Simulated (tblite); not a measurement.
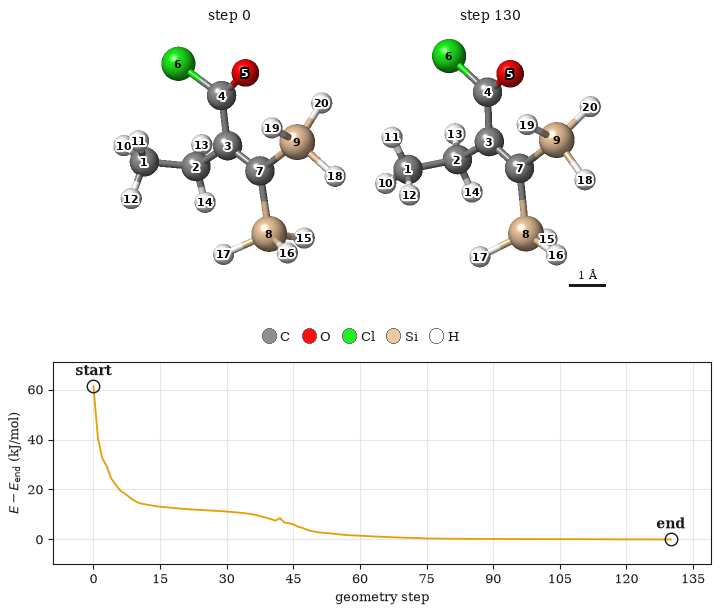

First and last geometry of a relaxation of C5H11ClOSi2, with the history of the run. The picture is a ball-and-stick view, seen at a tilt.

Computed with tblite 0.8.0, GFN2-xTB geometry optimisation, gas phase. 

**What do the curves and the structures tell?**

It converged. Over 130 geometry steps the energy falls by 61.3 kJ/mol. H10 moves most after the best rigid fit: 1.08 Å. By element the largest moves are H 1.08 Å, Cl 0.36 Å, C 0.25 Å, Si 0.13 Å, O 0.12 Å. Near-neighbour distances that change, for instance: O5–Si9 2.579 → 2.454 Å, C7–Si9 1.828 → 1.908 Å, C7–Si8 1.834 → 1.895 Å, C2–H13 1.146 → 1.091 Å. Bond angles that change, for instance: H19–Si9–H20 113.2° → 118.3°, C2–C1–H12 105.5° → 110.4°, C3–C2–H14 114.0° → 109.2°. Among other motions, groups turn about C1–C2 by about 50°, C7–Si8 by about 20°.

Run time: the GFN2-xTB geometry optimisation behind this (20 atoms in its input) took 1.4 s on one thread of Arm Neoverse V1, with a peak memory of 0.18 GiB. The host was shared, so the time is rough.
